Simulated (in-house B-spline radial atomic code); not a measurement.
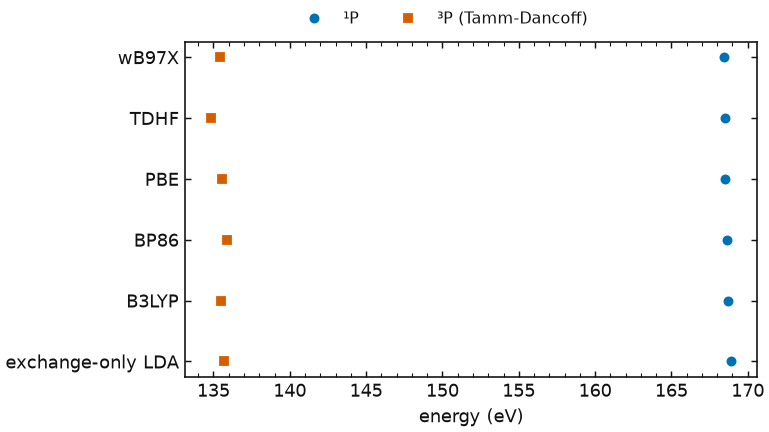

System: Bh³⁹⁺ in [Xe] 4f14. All runs are linear response, non-relativistic, without spin-orbit coupling, computed with an in-house B-spline radial code. The plot shows the lowest ¹P (full response) and ³P (Tamm-Dancoff) excitations, 5p→5d, by B3LYP, BP86, PBE, TDHF, exchange-only LDA and wB97X.

Question: How far do the methods spread?

Answer: The ¹P energy runs from 168.4 eV (wB97X) to 168.9 eV (exchange-only LDA), the ³P energy from 134.8 eV (TDHF) to 135.9 eV (BP86). The gap between the two (full singlet less Tamm-Dancoff triplet) is smallest for BP86 (32.8 eV) and largest for TDHF (33.7 eV). Relativity, absent here, matters at this nuclear charge. Spin-orbit splitting, absent here, is large and would split and mix these terms.

Time and hardware: 6 timed runs behind this took 3.2 to 5.4 s of wall time each (median 4.1 s), on one thread of Intel Xeon Platinum 8375C (Ice Lake). The hosts were shared with other jobs, which can slow a run.
